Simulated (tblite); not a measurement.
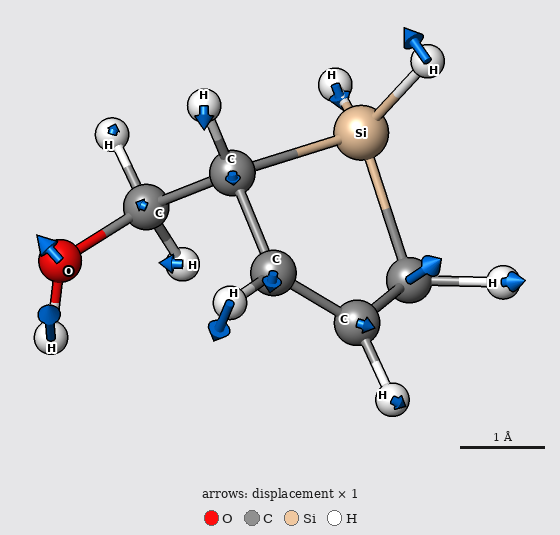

This is a relaxation of C$_{5}$H$_{9}$OSi (multiplicity 2). The starting structure is drawn; blue arrows show the displacements, at their true length. The two geometries are superimposed by the best rigid fit.

Style: ball-and-stick. Shown at a tilt.

The calculation used GFN2-xTB geometry optimisation, gas phase in tblite 0.8.0. 

Describe the change and its energy.

The largest move after the best rigid fit is that of an H atom, 0.78 Å. By element the largest moves are H 0.78 Å, C 0.70 Å, O 0.44 Å, Si 0.05 Å. Among the contacts that change: C–C 1.266 → 1.371 Å, C–C 1.477 → 1.389 Å, C–H 1.140 → 1.081 Å, C–C 1.459 → 1.491 Å. Among the angles between lasting bonds that change: Si–C–H 109.2° → 128.8°, C–C–Si 99.6° → 110.3°, C–C–H 111.3° → 121.0°. Among other motions, torsion angles change about C–O by about 60°. The energy falls by 1.365 eV in 115 geometry steps.

Timing: the GFN2-xTB geometry optimisation behind this (16 atoms in its input) took 0.75 s on one thread of Arm Neoverse V1, with a peak memory of 0.18 GiB. The host was shared with other jobs.
